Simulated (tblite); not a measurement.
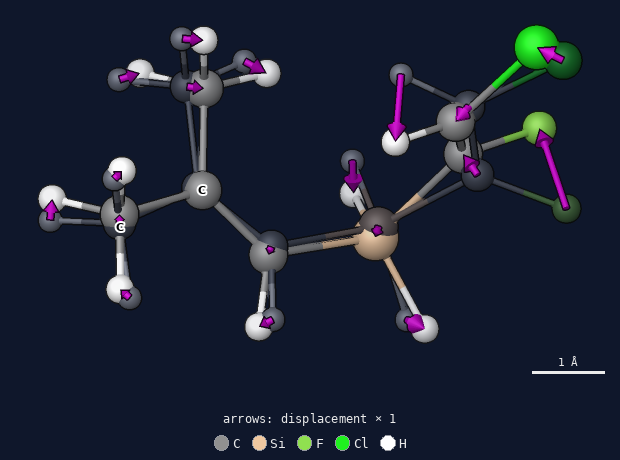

This is a relaxation of C$_{6}$H$_{10}$ClFSi. The starting structure is drawn faded, the final one solid; purple arrows show the displacements, at their true length. The two geometries are superimposed by the best rigid fit.

A ball-and-stick model, seen at a tilt.

Level of theory: GFN2-xTB geometry optimisation, gas phase in tblite. 

**What happened in the run?**

The energy falls by 0.235 eV in 116 geometry steps. The F atom moves most after the best rigid fit: 1.34 Å. By element the largest moves are F 1.34 Å, H 1.05 Å, Cl 0.42 Å, C 0.38 Å, Si 0.17 Å. Among the contacts that change: C–Si 1.830 → 1.904 Å, C–Si 1.843 → 1.875 Å, H–Si 1.488 → 1.466 Å, C–C 1.345 → 1.325 Å. Bond angles that change, for instance: C–Si–H 108.7° → 114.3°, Si–C–H 109.7° → 115.3°, C–C–H 124.5° → 120.2°. Among other motions, groups turn about C–Si by about 50°, C–Si by about 20°. The run took 0.88 s on 1 thread of Arm Neoverse V2, with other jobs on the host.
